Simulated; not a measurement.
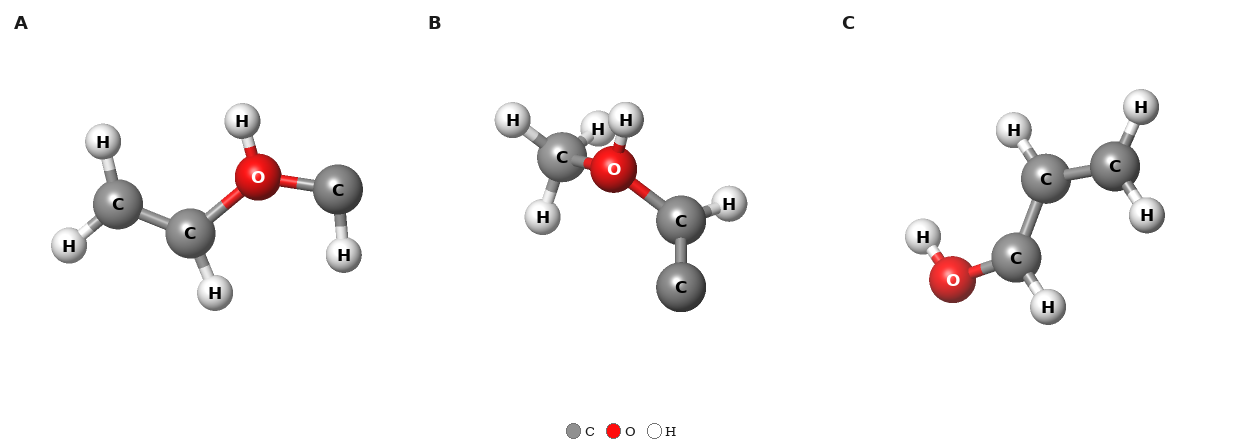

3 stationary structures of one formula. The species has charge +1 and is a spin singlet. Geometries: PBE0-D4/def2-TZVP. Electronic energies: RHF-CCSD(T) (frozen core)/def2-TZVPP, without zero-point energy. No frequency run is at hand to confirm each as a minimum. Each is one conformer, not always the lowest.

### Rank them by energy, lowest first.

C is lowest; A lies 104.1 kcal/mol above it, B lies 115.6 kcal/mol above it.

Timing: 3 timed runs behind this (CCSD(T)/def2-TZVPP; inputs of 9 atoms) took 48 to 50 s of wall time each, on 2 threads of Arm Neoverse V2. The hosts were shared, so the times are rough. The program was a development build.
